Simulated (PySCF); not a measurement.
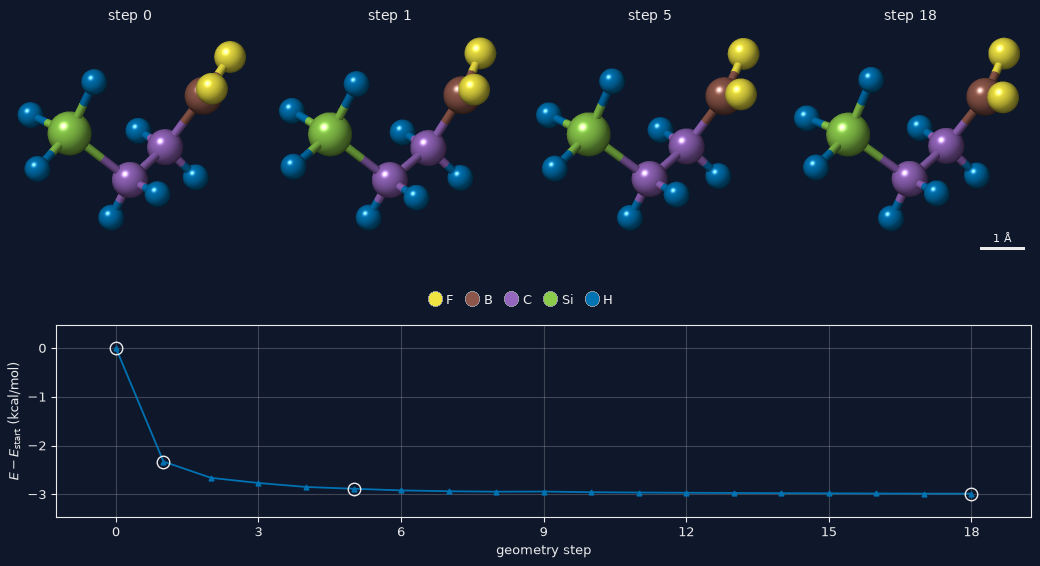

Frames of a relaxation of C2H7BF2Si, marked on the history of the run. Style: ball-and-stick. Shown at a tilt.

The start comes from GFN2-xTB. Its atoms were then displaced at random by about 0.01 Å.

Computed with PySCF, PBE0-D3(BJ)/def2-SVP geometry optimisation, gas phase. 

### Describe the path.

After 18 geometry steps the energy has fallen by 2.99 kcal/mol. An F atom moves most after the best rigid fit: 0.33 Å. Largest moves by element: F 0.33 Å, H 0.13 Å, Si 0.05 Å, B 0.05 Å, C 0.04 Å. Among the contacts that change: H–Si 1.454 → 1.494 Å, C–H 1.067 → 1.103 Å, B–C 1.589 → 1.563 Å, C–Si 1.912 → 1.888 Å. Among the angles between lasting bonds that change: C–Si–H 107.7° → 111.1°, H–C–H 108.7° → 106.1°, C–C–H 108.6° → 111.0°. From step 0 to 1: an F atom moves most (0.24 Å), energy −2.33 kcal/mol. From step 1 to 5: an F atom moves most (0.19 Å), energy −0.56 kcal/mol. From step 5 to 18: an H atom moves most (0.09 Å), energy −0.10 kcal/mol.

The PBE0-D3(BJ)/def2-SVP geometry optimisation behind this (13 atoms in its input) took 1.8 min (wall time) on one thread of Arm Neoverse V1, with a peak memory of 0.52 GiB. The host was shared, so the time is rough.
